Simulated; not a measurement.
# ZrC/MoSe2/Sc: predicting the conductance of a thicker barrier

How it was computed: unnamed code, plane waves with PAW datasets, PBE. Interfaces are relaxed in a short slab (with D3(BJ) where the barrier is layered), set between ideal electrode layers that go on as semi-infinite leads, and the zero-bias conductance G at 300 K comes from T(E) on a typed mesh. The error is the largest of the program's estimates from energy step, mesh, the leads' potential steps and neutrality; its separate bound for narrow resonances between the energies solved isn't counted and can be far larger. The lower electrode is ZrC (rock salt 111), the upper Sc (hcp 0001) and the barrier MoSe2 (3R layers), on a net of side 3.3 Å; d is the distance between the electrodes' last planes.

The runs shown:

```tsv
planes in the barrier	d (Å)	G (S/m²)	error (%)	lead step (meV)
3	8.87	3.49e13	25	8
6	15.15	9.12e12	51	6
```

Q: A further run has 9 planes, d = 21.43 Å. Fit G ∝ exp(−βd) to the rows shown and predict its conductance.

Working: Through two points, β = ln(3.49e13 / 9.12e12) / (15.15 − 8.87) = 1.34 / 6.28 = 0.214 Å⁻¹. From the last point shown, G = 9.12e12 × exp(−0.214 × 6.28) = 2.38e12 S/m².

What the calculation gave: The run gave 7.59e11 S/m², with an error estimate of 76 % and a lead step of 6 meV. The prediction is 3.14 times that, too high by a factor of 3.1. Step by step the slopes are 0.21 and 0.40 Å⁻¹, rising with thickness. How much of this is a real bend and how much error of the rows wasn't traced.

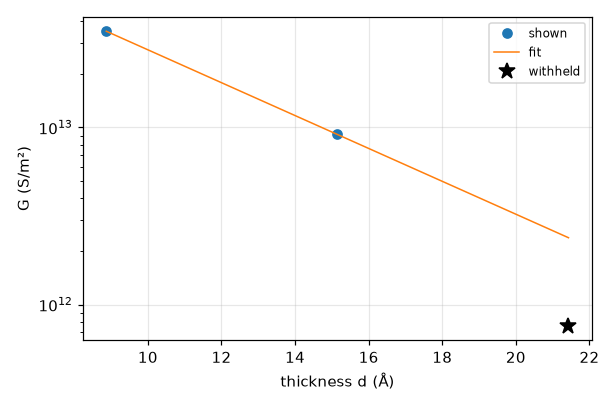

Fit and withheld run.

Caveats: The interfaces are ideal, one cell wide, strained to a common net and relaxed from one registry with their symmetry kept. PBE's gaps are too small, so true decay constants are likely larger where the Fermi level lies deep in a gap. No spin-orbit coupling, phonons, disorder or image charges enter. The rows shown are chosen by tests on error estimates (under 100 to 120 %), lead steps (under 150 meV, though the program warns over 25), intact interfaces and, for fits, a steady trend in the rows shown; the data set holds 414 series of this kind, and not all pass.

Measured cost of this study's runs, whether or not they are used above (cutoff 420 eV), all on 4 threads of Arm Neoverse V2, shared host:

| run | level | formula | atoms | k-mesh | wall time |
| --- | --- | --- | --- | --- | --- |
| cell relaxation | PBE+D3(BJ) | ZrC | 6 | 12×12×4 | 7.4 s |
| cell relaxation | PBE+D3(BJ) | Sc | 2 | 12×12×6 | 2.5 s |
| relaxation of atoms | PBE+D3(BJ) | ZrSc2MoCSe2 | 14 | 8×8×1 | 59 s |
| SCF and transmission | PBE | Zr8Sc11MoC7Se2 | 29 | 12×12×1 | 3.1 min |
| SCF and transmission | PBE | Zr8Sc11Mo2C7Se4 | 32 | 12×12×1 | 4.2 min |
| SCF and transmission | PBE | Zr8Sc11Mo3C7Se6 | 35 | 12×12×1 | 5.5 min |

[Logs are printed without paths, hosts, clocks, repeated set-up lines and the standing remarks that a program may print on its own settings, such as how far it seeks lower states.]
